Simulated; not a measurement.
**Single-point calculation, with input and output: ZnGeSb2**

- system: ZnGeSb2 (R3m, 4 atoms in the cell)
- method: independent-particle optics of r2SCAN bands, plane waves, PAW

The structure was built on a prototype by a generator; it need not be a known phase. The run did not end well. The geometry comes from this level: r2SCAN. Figures and captions count atoms from 1; the log counts them from 0 in places.

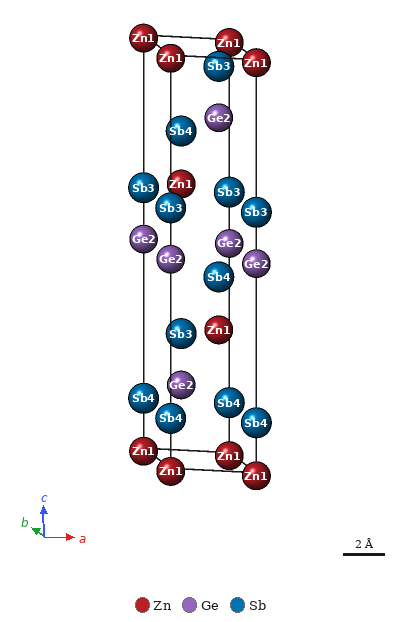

**Figure 1.** The structure (spheres-only view of the cell 3 times as large as that of the calculation, set on its symmetry axes, seen slightly off an axis; atoms are numbered from 1 in the order of the input).

The input:
```yaml
crystal:
  lattice:
    - [2.1699285086, 1.2528088085, 7.0326785579]
    - [-2.1699285086, 1.2528088085, 7.0326785579]
    - [0.0, -2.5056176173, 7.0326785578]
  atoms:
    - { symbol: Zn, position: [1.0073966029, 0.0073966029, 0.0073966029] }
    - { symbol: Ge, position: [0.4938870788, 0.4938870788, 0.4938870788] }
    - { symbol: Sb, position: [0.3695462422, 0.3695462422, 0.3695462422] }
    - { symbol: Sb, position: [0.8791700762, 0.8791700762, 0.8791700762] }
kpoints:
  mp_grid: { grid: [6, 6, 6] }
hamiltonian:
  xc: r2scan
scf:
  occupations: { method: fermi_dirac, width: 0.02 }
output:
  optics:
    e_range: [0, 12]
    de: 0.05
    sigma: 0.1
    bands: { spectra_wanted_up_to: 12 }
```

Launched with:
```bash
dft run input.yaml --threads 4 --pin off --max-ram 3686MiB --backend cpu --events-out ev --progress --plain --runs-dir out
```

Output:
```
basis.fft_grid_basis auto: the FFT boxes are laid along the combinations [[1, 0, -1], [0, 1, -1], [0, 0, 1]] of the cell's own vectors, 4.340, 4.340 and 7.466 Å long. The dense box has 32×32×60 points. Along the cell's own vectors, as sized, it would have 60×60×60, 3.52 times as many. Of the 6 symmetry operations that the crystal satisfies within crystal.symmetry.tolerance (time reversal apart; of a slab, those that keep its plane) the dense box along the cell's own vectors carries 6, and the one as laid loses 4 of those. basis.fft_grid_basis: typed keeps the cell's own vectors: state it where this run's energies or levels are differenced outside the engine with another run's, or held beside a run that keeps those vectors.
Engine: dft, aarch64-unknown-linux-gnu
Pseudopotentials: kind: paw
Pseudopotential: Zn, paw, valence charge 12, recommended cutoff 500 eV (meta_gga), Zn.paw
Pseudopotential: Ge, paw, valence charge 14, recommended cutoff 500 eV (meta_gga), Ge.paw
Pseudopotential: Sb, paw, valence charge 15, recommended cutoff 500 eV (meta_gga), Sb.paw
Functional definition: r2SCAN
  parameter k0 = 0.174
  parameter k1 = 0.065
  parameter a1 = 4.9479
  exchange = r2scan_x(k0 = k0, k1 = k1, a1 = a1)
  correlation = r2scan_c
Crystal: 4 atoms, lattice volume = 114.710 Å³
Basis set: ecut = 500 eV, 2929 PW (Γ), FFT grids on a1−a3, a2−a3, a3, exchange–correlation on 128×128×240 points (64 copies of the dense FFT grid, shifted against one another)
Bands: 34, of which v1, the nominal top of the filled ones, is band 28 counted from 1 (27 counted from 0)
Symmetry: 6 space group operations
Space group: R3m (ITA 160), of the structure as read, at distance tolerance 4.9e-5 Å
k-points: 32 of 216 (time reversal used)
Non-local potential: Zn, projectors of the file, l = 0: 2, l = 1: 2, l = 2: 3, l = 3: 1
Non-local potential: Ge, projectors of the file, l = 0: 2, l = 1: 2, l = 2: 3, l = 3: 1
Non-local potential: Sb, projectors of the file, l = 0: 2, l = 1: 2, l = 2: 2, l = 3: 2
PAW form: soft (Blöchl's): semilocal exchange-correlation on the pseudo side does not see the compensation charge
PAW frozen core: Zn, regenerated for the run's functional (the file was generated under x = pbe(κ = 0.804, μ = 0.2195149727645171), c = pbe(β = 0.06672455060314922))
PAW frozen core: Ge, regenerated for the run's functional (the file was generated under x = pbe(κ = 0.804, μ = 0.2195149727645171), c = pbe(β = 0.06672455060314922))
PAW frozen core: Sb, regenerated for the run's functional (the file was generated under x = pbe(κ = 0.804, μ = 0.2195149727645171), c = pbe(β = 0.06672455060314922))
PAW one-centre angular grid: Zn, 590 points (default); XC on 261 of its mesh's 2673 points in the sphere
PAW one-centre angular grid: Ge, 590 points (default); XC on 160 Gauss nodes
PAW one-centre angular grid: Sb, 590 points (default); XC on 160 Gauss nodes
Initial density: superposition of atomic densities (neutral atoms: chi_scale 0, normalization atom), corrected by the library's trained network
Initial wavefunctions: pseudopotential atomic-orbital guess
Functional: x = r2scan, c = r2scan; τ floored in thin density (d = 2e-4 eV/Å³)
SCF iter   1: F=—  HF=-20626.839682 eV  |F-HF|=—  |Δ(HF+E_count)|=         —  Δρ=9.20e-3  dr2=7.54e-2  dr2_τ=5.81e-3  ethr=1.77e-3  ⟨swp⟩=7.4  Hψ=4973  notcnv=0
preconditioner: auto → LDOS  [metal: Δε(μ)=0.034 eV  Ē_g=9.616 eV  σ=0.020 eV  W_gap=0.37  n_scr=28 (ndim 8)  ℏωp=17.7 eV  f_vac=0.079  D(μ)=1.94/eV (n_scr^D=8)  β→1.0]
SCF iter   2: F=—  HF=-20626.877290 eV  |F-HF|=—  |Δ(HF+E_count)|=   3.76e-2  Δρ=1.01e-2  dr2=6.68e-2  dr2_τ=4.32e-4  ethr=1.35e-4  ⟨swp⟩=3.0  Hψ=2184  notcnv=0  defer=38
SCF iter   3: F=—  HF=-20626.840642 eV  |F-HF|=—  |Δ(HF+E_count)|=   3.66e-2  Δρ=3.41e-3  dr2=7.82e-3  dr2_τ=6.05e-5  ethr=1.19e-4  ⟨swp⟩=2.2  Hψ=1820  notcnv=0  defer=38
SCF iter   4: F=—  HF=-20626.836880 eV  |F-HF|=—  |Δ(HF+E_count)|=   3.76e-3  Δρ=5.95e-4  dr2=3.86e-4  dr2_τ=6.87e-6  ethr=1.40e-5  ⟨swp⟩=2.0  Hψ=1823  notcnv=0  defer=38
SCF iter   5: F=—  HF=-20626.836641 eV  |F-HF|=—  |Δ(HF+E_count)|=   2.39e-4  Δρ=1.55e-4  dr2=2.42e-5  dr2_τ=2.86e-7  ethr=6.89e-7  ⟨swp⟩=2.0  Hψ=1882  notcnv=0  defer=38
SCF iter   6: F=—  HF=-20626.836647 eV  |F-HF|=—  |Δ(HF+E_count)|=   6.11e-6  Δρ=4.14e-5  dr2=2.34e-6  dr2_τ=4.76e-8  ethr=4.32e-8  ⟨swp⟩=3.0  Hψ=1972  notcnv=0  defer=38
SCF iter   7: F=—  HF=-20626.836650 eV  |F-HF|=—  |Δ(HF+E_count)|=   2.64e-6  Δρ=1.26e-5  dr2=1.65e-7  dr2_τ=4.48e-9  ethr=4.17e-9  ⟨swp⟩=2.0  Hψ=1909  notcnv=0  defer=38
SCF iter   8: F=—  HF=-20626.836650 eV  |F-HF|=—  |Δ(HF+E_count)|=   6.98e-8  Δρ=4.75e-6  dr2=6.85e-8  dr2_τ=7.98e-10  ethr=2.94e-10  ⟨swp⟩=2.0  Hψ=1885  notcnv=0  defer=38
SCF iter   9: F=—  HF=-20626.836650 eV  |F-HF|=—  |Δ(HF+E_count)|=   1.05e-8  Δρ=1.64e-6  dr2=3.03e-9  dr2_τ=3.77e-11  ethr=1.22e-10  ⟨swp⟩=2.0  Hψ=1626  notcnv=0  defer=38
SCF iter  10: F=—  HF=-20626.836650 eV  |F-HF|=—  |Δ(HF+E_count)|=  5.20e-10  Δρ=6.77e-7  dr2=5.78e-10  dr2_τ=6.01e-12  ethr=5.40e-12  ⟨swp⟩=2.0  Hψ=1428  notcnv=0  defer=38
SCF iter  11: F=—  HF=-20626.836650 eV  |F-HF|=—  |Δ(HF+E_count)|=  6.18e-11  Δρ=2.44e-7  dr2=4.68e-11  dr2_τ=7.60e-13  ethr=1.03e-12  ⟨swp⟩=2.0  Hψ=1438  notcnv=0  defer=38
SCF iter  12: F=-20626.836650 eV  HF=-20626.836650 eV  |F-HF|=7.28e-12  |Δ(HF+E_count)|=  3.64e-12  Δρ=4.77e-8  dr2=1.91e-12  dr2_τ=5.23e-14  ethr=1.00e-12  ⟨swp⟩=8.8  Hψ=3475  notcnv=0
SCF 1 converged in 12 iterations: F = -20626.836650 eV  dr2 = 1.91e-12
  greatest PAW one-centre occupation: 0.998 electrons in one spin orbital (limit 2), on the Ge atom at site 1 (counted from 0), in its partial waves of l = 2
```

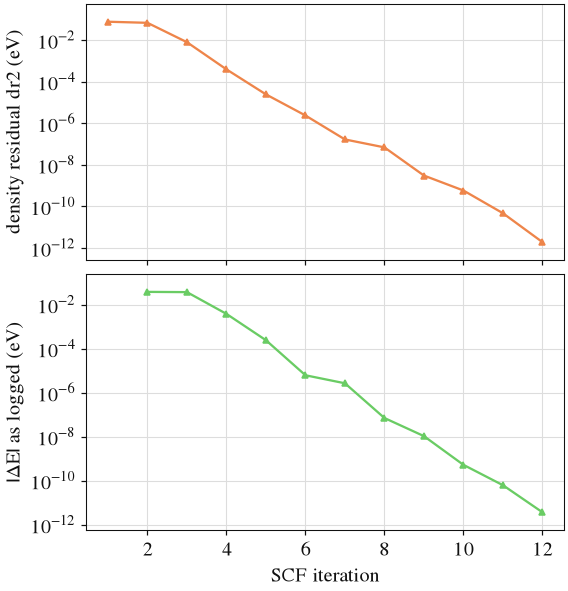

**Figure 2.** Convergence of the self-consistent field: density residual dr2 and size of the energy change against the SCF iteration. The residual falls at every step. The field converged; the run failed or was cut off later.

```
NSCF: frozen V_eff on 32 k-points
Optics k sum: 0 of 32 k-points
Optics k sum: 2 of 32 k-points
Optics k sum: 4 of 32 k-points
Optics k sum: 5 of 32 k-points
Optics k sum: 7 of 32 k-points
Optics k sum: 8 of 32 k-points
Optics k sum: 10 of 32 k-points
Optics k sum: 12 of 32 k-points
Optics k sum: 13 of 32 k-points
Optics k sum: 15 of 32 k-points
Optics k sum: 16 of 32 k-points
Optics k sum: 18 of 32 k-points
Optics k sum: 20 of 32 k-points
Optics k sum: 21 of 32 k-points
Optics k sum: 23 of 32 k-points
Optics k sum: 24 of 32 k-points
Optics k sum: 26 of 32 k-points
Optics k sum: 28 of 32 k-points
Optics k sum: 29 of 32 k-points
Optics k sum: 31 of 32 k-points
Optics k sum: 32 of 32 k-points
Optics k sum: 0 of 32 k-points
Optics k sum: 2 of 32 k-points
Optics k sum: 4 of 32 k-points
Optics k sum: 5 of 32 k-points
Optics k sum: 7 of 32 k-points
Optics k sum: 8 of 32 k-points
Optics k sum: 10 of 32 k-points
Optics k sum: 12 of 32 k-points
Optics k sum: 13 of 32 k-points
Optics k sum: 15 of 32 k-points
Optics k sum: 16 of 32 k-points
Optics k sum: 18 of 32 k-points
Optics k sum: 20 of 32 k-points
Optics k sum: 21 of 32 k-points
Optics k sum: 23 of 32 k-points
Optics k sum: 24 of 32 k-points
Optics k sum: 26 of 32 k-points
Optics k sum: 28 of 32 k-points
Optics k sum: 29 of 32 k-points
Optics k sum: 31 of 32 k-points
Optics k sum: 32 of 32 k-points
Optics k sum: 0 of 32 k-points
WARN: the run was ended behind the SCF: a stop after 1 completed k-points of the optical sum inside the mesh's cells. The result of record stands; what else was asked for is given out only as far as it was finished by then, or is formed of that. The run will not end as completed
SCF converged after 12 iterations
Free energy (F): -20626.836650 eV
Harris-Foulkes:  -20626.836650 eV  (|F-HF|=7.28e-12)
Internal energy: -20626.834979 eV  (E = F + TS)
E sigma→0 (E₀):  -20626.835814 eV
Entropy (-TS):   -0.001671 eV (-0.418 meV/atom)
Fermi energy:    7.557854 eV
--- Per-component energies (eV) ---
  E_band       = -586.181863
  E_kinetic    = 652.936498
  E_local      = -8071.510733  (includes V_loc(G=0)·N_el)
  E_nonlocal   = 1760.552866
  E_hartree    = 3561.221353
  E_xc         = -446.917365
  E_vxc        = -326.167667  (∫ρ·V_xc dr)
  E_paw        = -13085.435379  (= ΣΔE_a)
  E_vpaw       = -1745.262414  (= ΣTr[D̂ρ^β])
  E_aug_tail   = -0.000035  (compensation charges beyond the density's cutoff)
  E_vtau       = 20.826851  (kinetic-family band-sum trace: ∫τ·v_τ [+ j·A + Jᵃ·Aᵃ] dr)
  E_ewald      = -4997.425874
  E_core_change = -0.256311  (= ΣΔE_core)
  E_smearing   = -0.001671  (= −TS)
  E_closure    = 0.000000  (closes the sum)
  Σ components = -20626.836650   (vs F -20626.836650, Δ=0.00e0)
--- Band table (eV; the first three rows and the last of 32) ---
  k-point 0: bands = ["-22.5892", "-22.5892", "-22.5127", "-22.5127", "-22.5014", "-21.8079", "-21.7446", "-21.7446", "-21.6565", "-21.6565", "-18.1893", "-18.1893", "-18.1631", "-18.1572", "-18.1572", "-4.9164", "-2.7059", "0.0859", "0.0859", "0.1891", "0.2848", "0.2848", "0.4432", "5.7650", "5.7650", "6.3918", "7.4219", "7.9775", "7.9775", "9.5620", "9.5620", "9.6811", "10.3323", "12.3345"]
  k-point 1: bands = ["-22.5891", "-22.5880", "-22.5131", "-22.5127", "-22.5008", "-21.8072", "-21.7451", "-21.7447", "-21.6566", "-21.6553", "-18.1902", "-18.1885", "-18.1624", "-18.1577", "-18.1576", "-4.6584", "-2.5546", "0.0654", "0.1116", "0.1633", "0.2606", "0.2837", "0.5170", "4.0348", "5.3870", "5.9397", "6.6739", "7.3019", "8.1898", "9.7081", "10.4483", "10.5915", "11.0846", "12.5447"]
  k-point 2: bands = ["-22.5890", "-22.5855", "-22.5137", "-22.5126", "-22.4995", "-21.8058", "-21.7460", "-21.7448", "-21.6569", "-21.6529", "-18.1918", "-18.1868", "-18.1610", "-18.1588", "-18.1583", "-3.9382", "-2.3080", "-0.2933", "0.1621", "0.1788", "0.2571", "0.2854", "0.5392", "3.1570", "3.9229", "4.8255", "5.4188", "6.4696", "8.4449", "10.1844", "10.8764", "11.6725", "11.9557", "13.4959"]
  k-point 31: bands = ["-22.5892", "-22.5892", "-22.5127", "-22.5127", "-22.5014", "-21.8078", "-21.7446", "-21.7446", "-21.6565", "-21.6565", "-18.1893", "-18.1893", "-18.1631", "-18.1572", "-18.1572", "-4.7231", "-3.2764", "-0.0467", "0.0853", "0.0853", "0.2851", "0.2851", "2.3636", "3.9460", "5.8779", "5.8779", "7.3651", "7.4983", "7.4983", "9.7558", "10.1475", "10.1475", "12.7184", "12.7575"]
Error: SIGTERM received: cancelled by the caller after 1 completed k-points of the optical sum inside the mesh's cells, in an analysis behind the self-consistent cycle: that cycle's result was reported, and what else the deck asks for behind it is given out only as far as it was finished by then, or is formed of that: a resume of the run directory makes the rest
```

Outcome:

```tsv
quantity	value
outcome	stopped at the time limit
space group (tolerance 0.01 Å)	R3m (160)
electrons treated	56
free energy	−20626.8366 eV
Fermi energy	7.558 eV
hardware	4 threads of Arm Neoverse V1, 24 GiB of memory available, shared host
wall time	3.9 min (CPU time 9 min)
peak memory	1.4 GiB
```

Diagnosis:

The run was cut off by its time limit, so the output is incomplete. Warnings of the run: an analysis step after the SCF failed.
